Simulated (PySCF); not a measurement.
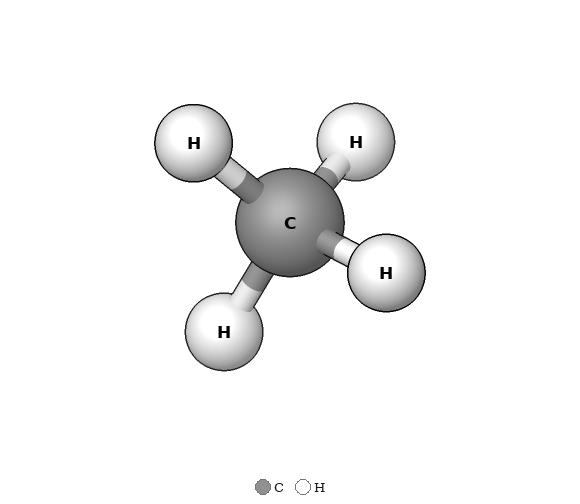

The geometry was computed by an optimisation with PBE0-D4/def2-TZVP. No frequency run is at hand to confirm it as a minimum. Level of theory: RHF-CCSD(T), frozen core/def2-TZVPP, density fitting (PySCF 2.14.0).

> Give the T1 diagnostic at this level.

0.007.

Cost: the CCSD(T)/def2-TZVPP run behind this (5 atoms in its input) took 4.5 s on 4 threads of Arm Neoverse V2. The host was shared, so the time is rough.
